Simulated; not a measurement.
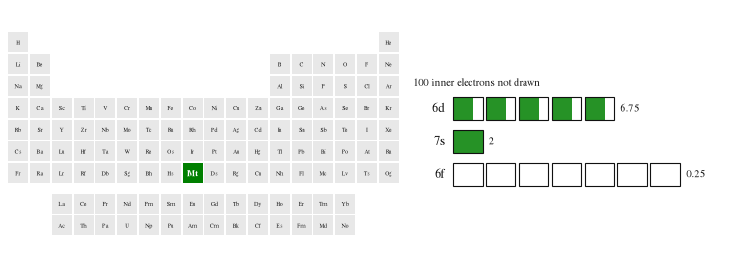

Figure 1. Left, the place of meitnerium in the periodic table; right, the outer shells as the input fills them: a box for each of the 2l + 1 orbitals, shaded by the share of the shell that is filled, with the electron count at the right.

Atomic calculation, with input and output: Mt

- system: Mt, configuration [Rn] 5f14 6d6.75 7s2 6f0.25.
- method: scalar-relativistic Kohn-Sham, PW91, spin-polarised, spherical densities, finite nucleus (a radial solver)

### The input
```
Z 109
configuration [Rn] 5f14 6d6.75 7s2 6f0.25
relativity scalar-relativistic
functional pw91,pw91
spin polarised
nucleus finite rms 6.0196 fm
c 137.035999084
```

Energies in input and log are in hartree, lengths in bohr (the nuclear radius in fm).

Hardware: 1 CPU thread, shared host.

Launched within a batch (the task file carries these settings):
```bash
python <driver script> task.json out
```

### Log
```
1s      1   1.0000       -6559.14671637
2s      1   1.0000       -1317.38014657
2p      1   3.0000       -1009.10700053
3s      1   1.0000        -350.22420600
3p      1   3.0000        -267.62009712
3d      1   5.0000        -214.42861706
4s      1   1.0000         -98.31681892
4p      1   3.0000         -71.55312730
4d      1   5.0000         -51.29743724
4f      1   7.0000         -32.05666714
5s      1   1.0000         -24.67065068
5p      1   3.0000         -15.84408101
5d      1   5.0000          -8.57921752
5f      1   7.0000          -1.92220765
6s      1   1.0000          -4.20895137
6p      1   3.0000          -1.96286204
6d      1   5.0000          -0.31850819
7s      1   1.0000          -0.38448376
6f      1   0.2500          -0.00720705
1s      2   1.0000       -6559.14677730
2s      2   1.0000       -1317.37682641
2p      2   3.0000       -1009.10392189
3s      2   1.0000        -350.22295058
3p      2   3.0000        -267.61881725
3d      2   5.0000        -214.42627730
4s      2   1.0000         -98.31403923
4p      2   3.0000         -71.55065154
4d      2   5.0000         -51.29447837
4f      2   7.0000         -32.05383824
5s      2   1.0000         -24.66395406
5p      2   3.0000         -15.83821286
5d      2   5.0000          -8.57340251
5f      2   7.0000          -1.90938890
6s      2   1.0000          -4.18154792
6p      2   3.0000          -1.91141866
6d      2   1.7500          -0.25504706
7s      2   1.0000          -0.33561808
6f      2   0.0000          -0.03444364
Etot -43592.25404263375
Ekin 56381.21030112646
Encl -114989.99592202439
Eh 15667.071430082051
Exc -650.5398518178686
err 0.0002830585327175926
it 170
```

### Outcome

- outcome: not converged
- total energy: −43592.2540 hartree
- kinetic energy: 56381.2103 hartree
- electron–nucleus energy: −114989.9959 hartree
- Hartree energy: 15667.0714 hartree
- exchange–correlation energy: −650.539852 hartree
- SCF iterations: 170
- wall time: 5 s

### Diagnosis

The run did not meet its convergence test in 170 iterations, so its last values are not results.
